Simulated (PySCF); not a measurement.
**Two runs on CH$_{2}$O**

System: CH$_{2}$O, SMILES C=O.
Method of run A: TDDFT PBE0/6-31G*, vertical, gas phase, core orbitals frozen in the response (PySCF 2.14.0).

The geometry comes from this level: PBE0-D3(BJ)/def2-SVP. Text and figures count atoms from 1; the logs count them from 0 in places.

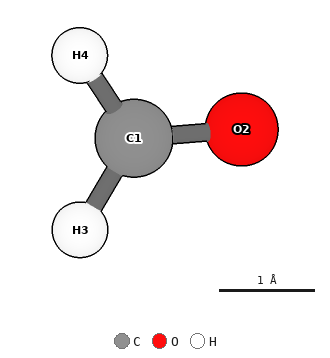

Fig. 1: The structure as given in the input (ball-and-stick view, seen at a tilt; atoms are numbered from 1 in the order of the input). Bond lengths as drawn: C–H 1.12 Å and C–O 1.20 Å.

## The input, run A
```
{"job": {"kind": "uv", "xc": "PBE0", "basis": "6-31G*"}, "charge": 0, "multiplicity": 1}
C      0.022736    -0.022651    -0.007537
O      1.214490    -0.121810    -0.029356
H     -0.638645    -0.556559    -0.736910
H     -0.515291     0.610571     0.743340
```

The first line tells a small driver script what to run in PySCF; the rest is the geometry in Å.

Command:
```bash
OMP_NUM_THREADS=1 python <driver script> task.json out
```

Hardware: 1 CPU thread, shared host.

## Output (run A)
```
coarse grid: 3416 points
cycle   1  E = -114.2783720462  dE =  2.147e-01  |g| = 7.083e-01  |ddm| = 1.826e+00
cycle   2  E = -113.8972368983  dE =  3.811e-01  |g| = 1.542e+00  |ddm| = 1.772e+00
cycle   3  E = -114.3835918618  dE = -4.864e-01  |g| = 3.780e-02  |ddm| = 1.292e+00
cycle   4  E = -114.3838475525  dE = -2.557e-04  |g| = 2.490e-02  |ddm| = 5.988e-02
cycle   5  E = -114.3839926814  dE = -1.451e-04  |g| = 5.310e-03  |ddm| = 1.960e-02
cycle   6  E = -114.3839982547  dE = -5.573e-06  |g| = 1.276e-03  |ddm| = 5.163e-03
final grid: 33160 points
cycle   7  E = -114.3661665711  dE =  9.419e-06  |g| = 9.919e-03  |ddm| = 1.020e-02
cycle   8  E = -114.3661077366  dE =  5.883e-05  |g| = 2.006e-02  |ddm| = 1.781e-02
cycle   9  E = -114.3661858562  dE = -7.812e-05  |g| = 5.569e-04  |ddm| = 1.255e-02
cycle  10  E = -114.3661859346  dE = -7.837e-08  |g| = 2.145e-05  |ddm| = 5.446e-04
cycle  11  E = -114.3661859348  dE = -1.723e-10  |g| = 1.191e-05  |ddm| = 3.318e-05
converged SCF energy = -114.3661859348

Static polarisability (au): isotropic 13.111, principal 6.763 14.321 18.250

Singlet excitations
state   eV       nm        f      main configurations
  1   4.1533    298.5   0.00000   H->L 1.00
  2   9.3170    133.1   0.18806   H->L+1 1.00
  3   9.3777    132.2   0.00104   H-2->L 1.00
  4  10.0316    123.6   0.04078   H-1->L 0.76, H->L+2 0.21
  5  10.4645    118.5   0.00000   H-3->L 1.00
  6  11.8229    104.9   0.00603   H->L+3 1.00
  7  12.3553    100.3   0.49060   H->L+2 0.74, H-1->L 0.18
  8  12.6433     98.1   0.00058   H-1->L+1 0.98
  9  14.3673     86.3   0.15116   H-2->L+1 0.95
 10  14.5972     84.9   0.00000   H-1->L+2 1.00

Triplet excitations (Tamm-Dancoff, eV): 3.4330 5.9594 8.1187 8.2327
```

For run B the input was changed thus:
```diff
-"basis": "6-31G*"
+"basis": "def2-SVP"
```

How does run B compare with run A?

The total energy of run B is 51.6 kcal/mol higher, which measures the change of settings and not a stability. The HOMO goes from −7.56 to −7.64 eV. The LUMO goes from −0.80 to −0.97 eV. The lowest excitation goes from 4.15 to 4.07 eV. The strongest computed line goes from 12.36 to 11.24 eV (the strongest in each run, whichever transition that is). The number of SCF iterations is the same. The basis functions go from 32 to 38.

## Output (run B)
```
coarse grid: 3416 points
cycle   1  E = -114.1572005493  dE =  2.016e-01  |g| = 7.062e-01  |ddm| = 1.961e+00
cycle   2  E = -113.7729717051  dE =  3.842e-01  |g| = 1.544e+00  |ddm| = 1.759e+00
cycle   3  E = -114.2615045301  dE = -4.885e-01  |g| = 3.219e-02  |ddm| = 1.286e+00
cycle   4  E = -114.2616901560  dE = -1.856e-04  |g| = 2.158e-02  |ddm| = 5.277e-02
cycle   5  E = -114.2617974249  dE = -1.073e-04  |g| = 5.420e-03  |ddm| = 1.865e-02
cycle   6  E = -114.2618032947  dE = -5.870e-06  |g| = 1.261e-03  |ddm| = 4.980e-03
final grid: 33160 points
cycle   7  E = -114.2838574247  dE =  9.739e-06  |g| = 1.040e-02  |ddm| = 1.173e-02
cycle   8  E = -114.2837919020  dE =  6.552e-05  |g| = 2.109e-02  |ddm| = 1.950e-02
cycle   9  E = -114.2838782944  dE = -8.639e-05  |g| = 3.972e-04  |ddm| = 1.358e-02
cycle  10  E = -114.2838783344  dE = -4.001e-08  |g| = 4.377e-05  |ddm| = 4.331e-04
cycle  11  E = -114.2838783350  dE = -5.401e-10  |g| = 1.080e-05  |ddm| = 4.981e-05
converged SCF energy = -114.2838783350

Static polarisability (au): isotropic 13.411, principal 7.469 14.442 18.322

Singlet excitations
state   eV       nm        f      main configurations
  1   4.0732    304.4   0.00000   H->L 1.00
  2   8.4733    146.3   0.16552   H->L+1 1.00
  3   9.2947    133.4   0.00114   H-2->L 1.00
  4   9.7621    127.0   0.00140   H-1->L 0.52, H->L+2 0.46
  5  10.3594    119.7   0.00000   H-3->L 0.99
  6  11.2353    110.4   0.46922   H->L+2 0.52, H-1->L 0.42
  7  11.2523    110.2   0.01104   H->L+3 0.99
  8  12.0227    103.1   0.00277   H-1->L+1 0.99
  9  13.5799     91.3   0.08362   H-2->L+1 0.98
 10  13.6181     91.0   0.00000   H-1->L+2 1.00

Triplet excitations (Tamm-Dancoff, eV): 3.3274 5.9436 7.6736 8.0067
```

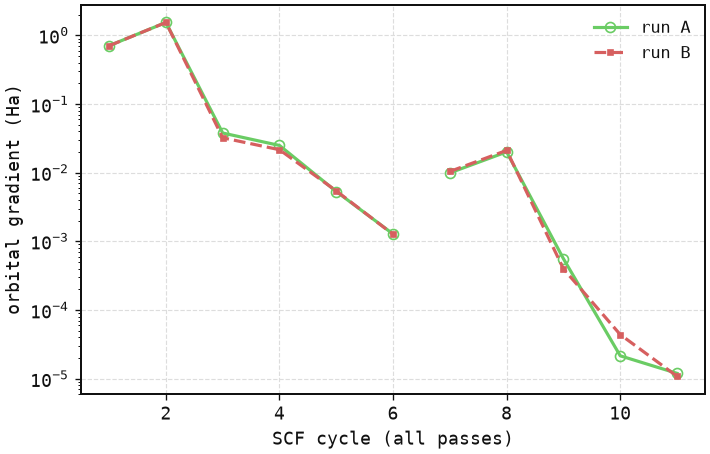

Fig. 2: Convergence of the two runs: orbital gradient against the SCF cycle. A break in a curve parts two SCF passes (coarse and final grid). Run A takes 11 cycles in all, and run B takes 11.

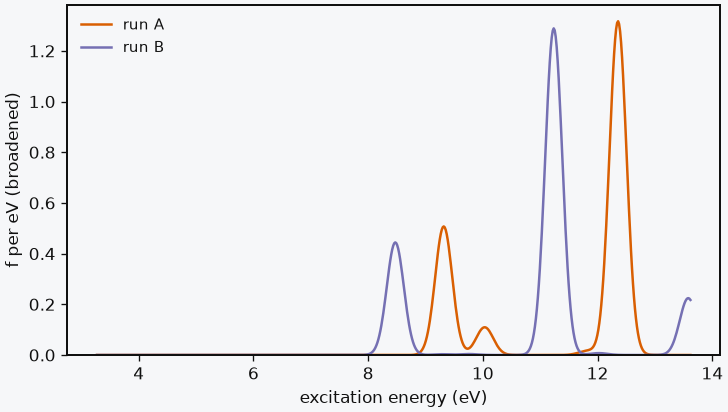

Fig. 3: Absorption of the two runs from their computed states, each broadened by a Gaussian of 0.35 eV full width; the range ends where the shorter list of states ends.

## The two runs side by side

| quantity | run A | run B |
| --- | --- | --- |
| outcome | converged | converged |
| total energy (hartree) | −114.366186 | −114.283878 |
| HOMO (eV) | −7.56 | −7.64 |
| LUMO (eV) | −0.80 | −0.97 |
| dipole moment (D) | 2.18 | 2.18 |
| lowest excitation (eV) | 4.15 | 4.07 |
| SCF iterations | 11 | 11 |
| strongest computed line (eV) | 12.36 | 11.24 |
| basis functions | 32 | 38 |
| wall time (shared host) | 1.1 s | 1.1 s |

Hardware for the timed runs behind this: one thread of Intel Xeon Platinum 8259CL. The machines were shared with other jobs.
